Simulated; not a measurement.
# LuTlSeO (built on the sites of a database entry of LuTlSe2): phonons up a ladder of methods, part 4 of 4

Wanted: the same phonon run on LuTlSeO (built on the sites of a database entry of LuTlSe2) at several levels of theory.

DFT PBEsol, scalar-relativistic, plane waves, PAW (the session's first sound run).

So far, highest optical zone-centre mode (no LO-TO term) (cm⁻¹): step 5 (phonons at this level, cutoff 420 eV, level PBEsol, PAW) 358; step 7 (LDA, PAW, cell volume -5.1 %) 376; step 9 (PBE, PAW, cell volume +10.6 %) 333.

The structure was built from a prototype and need not be the compound's stable phase.

## 12. Phonons at this level, cutoff 250 eV, level PBEsol, PAW, 250 eV

Phonons at this level's own cell.

input.yaml reads:

```yaml
crystal:
  lattice:
    - [1.8167371066, 1.0488919659, 7.6129129716]
    - [-1.8167371066, 1.0488919659, 7.6129129716]
    - [0.0, -2.0977890067, 7.6129122724]
  atoms:
    - { symbol: Lu, position: [0.0162561785, 0.0162561785, 0.0162561785] }
    - { symbol: Tl, position: [0.5091981572, 0.5091981572, 0.5091981572] }
    - { symbol: O, position: [0.7101343602, 0.7101343602, 0.7101343602] }
    - { symbol: Se, position: [0.2644113041, 0.2644113041, 0.2644113041] }
kpoints:
  mp_grid: { grid: [9, 9, 9] }
hamiltonian:
  xc: pbesol
scf:
  occupations: { method: fixed }
output:
  eigenvalues: true
basis:
  ecutwfc: 250.0
phonons:
  method: dfpt
  dielectric: true
  rigid_motions: translations
```

Started as:

```bash
> dft run input.yaml --threads 8 --pin off --max-ram 14336MiB --backend cpu --events-out ev --progress --plain --runs-dir out
```

Numbers of over 12 decimals in the logs are rounded to 6 here.

The log of the run:

```text
[...]
Crystal: 4 atoms, lattice volume = 87.041 Å³
Basis set: ecut = 250 eV, 787 PW (Γ), exchange–correlation on 90×90×90 points (8 copies of the dense FFT grid, shifted against one another)
Bands: 36, of which v1, the nominal top of the filled ones, is band 30 counted from 1 (29 counted from 0)
Symmetry: 6 space group operations
[...]
optical modes at Γ + LO–TO along q̂ = [1.0000, 0.0000, 0.0000]:
      ω (cm⁻¹)  modes    IR ((D/Å)²/amu)
[...]
optical modes at Γ + LO–TO along q̂ = [0.0000, 1.0000, 0.0000]:
      ω (cm⁻¹)  modes    IR ((D/Å)²/amu)
[...]
optical modes at Γ + LO–TO along q̂ = [0.0000, 0.0000, 1.0000]:
      ω (cm⁻¹)  modes    IR ((D/Å)²/amu)
[...]
203.37      1             1.6757
        388.03      1            14.0459
        396.62      1            18.0037
        396.62      1            18.0037
[key lines of the parts left out:]
SCF converged after 13 iterations
Free energy (F): -31893.187805 eV
Fermi energy:    10.621401 eV
```

Run time: 5.6 min. Hardware: 8 threads of Arm Neoverse N1, shared host; peak memory 2 GiB; 42 min of CPU time.

Without the LO-TO term. Patterns of degenerate modes are one choice out of their space. The modes at Γ (shares of kinetic energy by element, %):

```
mode  frequency (cm⁻¹)  symmetry  Lu %  Tl %  O %  Se %
   1               0.0  acoustic    37    43    3    17
   2               0.0  acoustic    37    43    3    17
   3               0.0  acoustic    37    43    3    17
   4              49.9         E    45    51    3     0
   5              49.9         E    45    51    3     0
   6             100.6        A1    44    51    5     0
   7             109.3         E    11     6    0    83
   8             109.3         E    11     6    0    83
   9             175.5        A1    15     5    2    78
  10             322.6        A1     5     0   90     5
  11             396.6         E     7     0   93     0
  12             396.6         E     7     0   93     0
```

The highest optical zone-centre mode (no LO-TO term) is 396.6 cm⁻¹, +38.8 cm⁻¹ against the base run, at a volume -0.4 % from the base. Acoustic zeros apart, the lowest mode solved is real, 49.9 cm⁻¹.

The log warns of the k mesh: “the force constants stand on the 9×9×9 k-mesh, whose period is 12.21 times the interband length at k = (0.4444, 0.4444, 0.4444), direct gap 1.530 eV, under 14: take them and everything formed from them as unconverged”.

## 13. Side by side

Times are for 8 threads of Arm Neoverse N1, shared host. The runs compared:

```
no.                level  highest optical zone-centre mode (no LO-TO term) (cm⁻¹)  volume per atom (Å³)  lowest optical zone-centre mode (cm⁻¹)     time  memory (GiB)
  1          PBEsol, PAW                                                    357.8                 21.84                                   49.05  9.7 min           3.1
  2             LDA, PAW                                                    375.8                 20.72                                   50.08  9.4 min           2.9
  3             PBE, PAW                                                    333.1                 24.17                                   46.83   11 min           3.5
  4  PBEsol, PAW, 250 eV                                                    396.6                 21.76                                   49.92  5.6 min           2.0
```

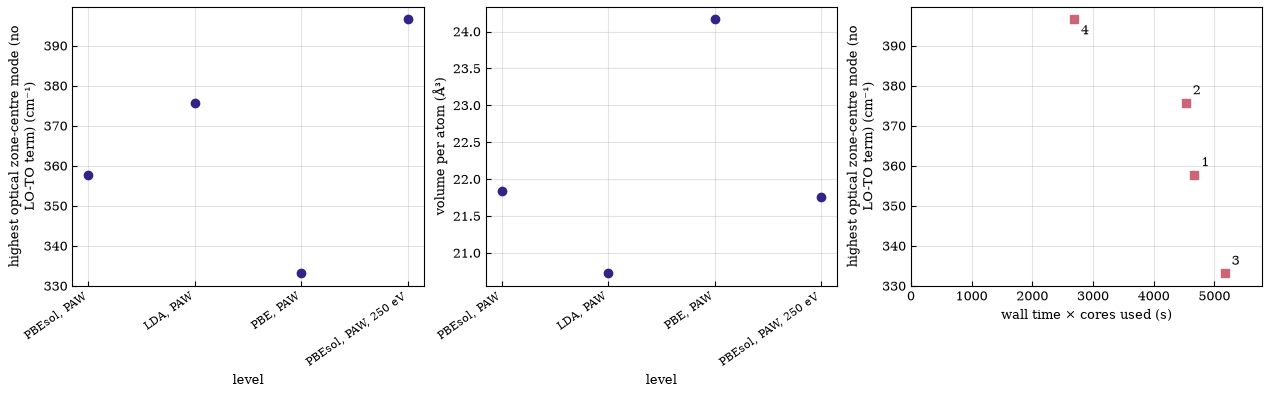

The series as plots; the last panel sets the first result against cost, with the runs numbered as in the table.

## 14. The ladder

All rungs together, with their cost.

Cost is the CPU time of the rung's last relaxation and its phonon run. Ladder, by row:

```
              level  volume (Å³/atom)  gap on mesh (eV)  highest optical mode at Γ (cm⁻¹)  lowest solved mode, acoustic zeros apart (cm⁻¹)  highest frequency (cm⁻¹)  zero-point energy (eV/cell)  mean ε∞  core-minutes
        PBEsol, PAW             21.84             0.557                             357.8                                               49                         –                            –    8.091          81.2
           LDA, PAW             20.72             0.435                             375.8                                             50.1                         –                            –    8.556          84.4
           PBE, PAW             24.17             0.732                             333.1                                             46.8                         –                            –    7.083         105.3
PBEsol, PAW, 250 eV             21.76              0.47                             396.6                                             49.9                         –                            –    8.203          60.5
```

## 15. Outcome

```yaml
highest_optical_zone_centre_mode_no_lo_to_term_pbesol_paw: 358 cm⁻¹
highest_optical_zone_centre_mode_no_lo_to_term_lda_paw: 376 cm⁻¹
highest_optical_zone_centre_mode_no_lo_to_term_pbe_paw: 333 cm⁻¹
highest_optical_zone_centre_mode_no_lo_to_term_pbesol_paw_250_ev: 397 cm⁻¹
```

What this shows: Across the rungs the highest optical zone-centre mode (no LO-TO term) spans 333 cm⁻¹ (PBE, PAW) to 397 cm⁻¹ (PBEsol, PAW, 250 eV), a spread of 17.7 % of the base value, while the cell spans 20.72 (LDA, PAW) to 24.17 Å³/atom (PBE, PAW). The phonon runs cost from 42 min (PBEsol, PAW, 250 eV) to 82 min (PBE, PAW) of CPU time. The lowest optical mode at Γ spans 47 cm⁻¹ (PBE, PAW) to 50 cm⁻¹ (LDA, PAW). With the field response the log warns that the k mesh is coarse for the force constants too, so the frequencies may not be converged. The program warns that a cutoff lies under the one recommended for the potentials. Spin-orbit coupling is left out, which can matter for the heavy elements here. The starting cell was built on a prototype and not taken from a measurement, so the phase need not exist. These are harmonic frequencies at zero temperature: anharmonic shifts, linewidths and thermal expansion are left out.

[Logs are printed without paths, hosts, clocks, repeated set-up lines and the standing remarks that a program may print on its own settings, such as how far it seeks lower states.]

[Hosts, paths, dates, database ids (printed as entryN), source tags and the programs' standing remarks are cut or masked in the printed files.]
